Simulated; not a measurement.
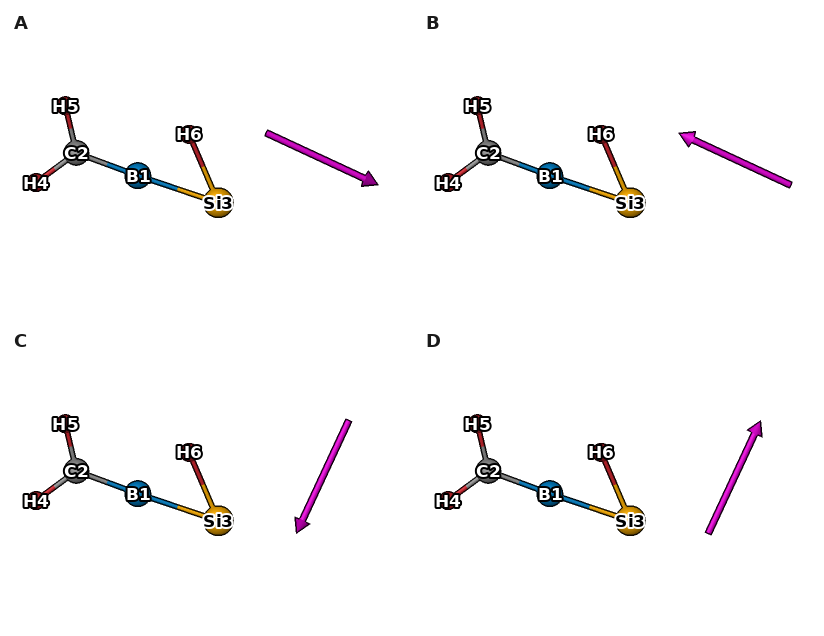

The same molecule four times, each with an arrow. The computed structure is the end point of a PBE-D4/def2-SVP optimisation. No frequency run is at hand to confirm it as a minimum. Properties computed with RKS PBE-D4/def2-SVP.

> Which arrow points along the dipole moment, from the negative to the positive end?

B. The dipole moment is 0.56 D; it points from the side of Si3 to the side of H5 (the outermost atoms at the two ends).

Cost: the run behind this (6 atoms in its input) took 16 s on 2 threads of Arm Neoverse V2. The host was shared, and the program was a development build.
